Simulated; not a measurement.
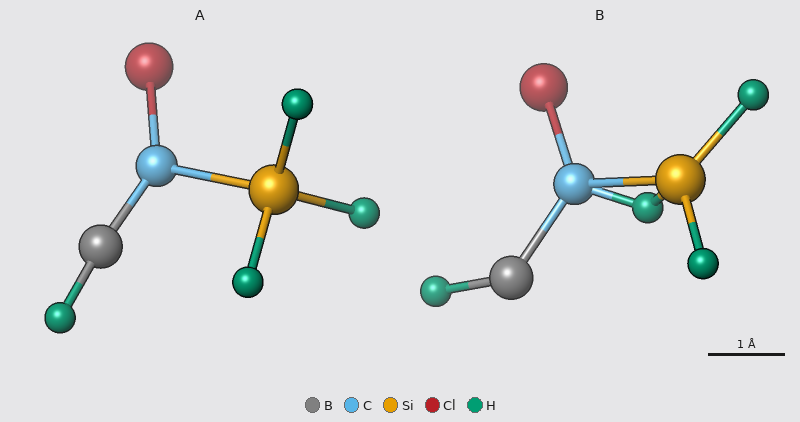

Two geometries of CH₄BClSi, drawn at one scale. One is the start of a relaxation, the other its converged end. The picture is a ball-and-stick view, seen from a free direction.

The calculation used an electronic-structure code, RKS PBE-D4/def2-SVP. Set-up: force threshold 0.03 eV/Å; at most 250 steps.

**Which one is relaxed?**

Structure A is the relaxed one. It is one of the separated reactants of a reaction. The largest move after the best rigid fit is that of an H atom, 1.60 Å. By element the largest moves are H 1.60 Å, C 0.46 Å, B 0.44 Å, Cl 0.44 Å, Si 0.34 Å. Among the contacts that change: C–H 1.060 → 2.825 Å, H–Si 0.921 → 1.504 Å, C–Si 1.728 → 1.885 Å, B–C 1.506 → 1.392 Å. Bonds break, among them: C–H (1.06 → 2.83 Å). Bond angles that change, for instance: C–Si–H 31.6° → 112.5°, C–B–H 122.4° → 174.1°, H–Si–H 128.8° → 110.0°. The energy falls by 320.1 kcal/mol in 20 geometry steps. Largest force component: 35 eV/Å at the start, 0.017 eV/Å at the end.

Time and hardware: the run behind this (8 atoms in its input) took 40 s on 2 threads of Arm Neoverse V1. Command: `dft run in.yaml --threads 2 --pin off --events-out ev --progress --plain --max-ram 4352MiB`. The host was shared, so the time is rough. The program was a development build.
